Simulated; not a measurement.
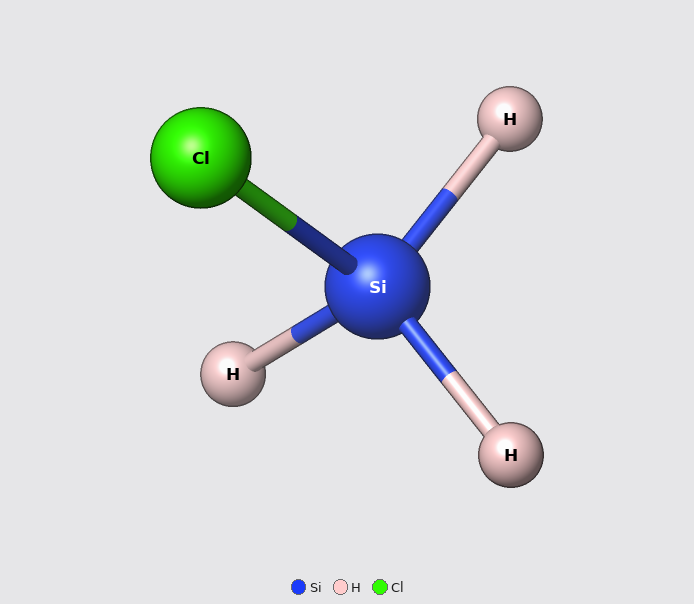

The computed structure is the end point of a PBE0-D4/def2-TZVP optimisation. Level of theory: RKS PBE0-D4/def2-TZVP.

Give the harmonic zero-point energy at this level.

68.6 kJ/mol.

Estimate the dipole moment.

1.26 D.

The PBE0-D4/def2-TZVP vibrational analysis behind this (5 atoms in its input) needed 12 s of wall time on 2 threads of Arm Neoverse V1. The host was shared, so the time is rough. The program was a development build.
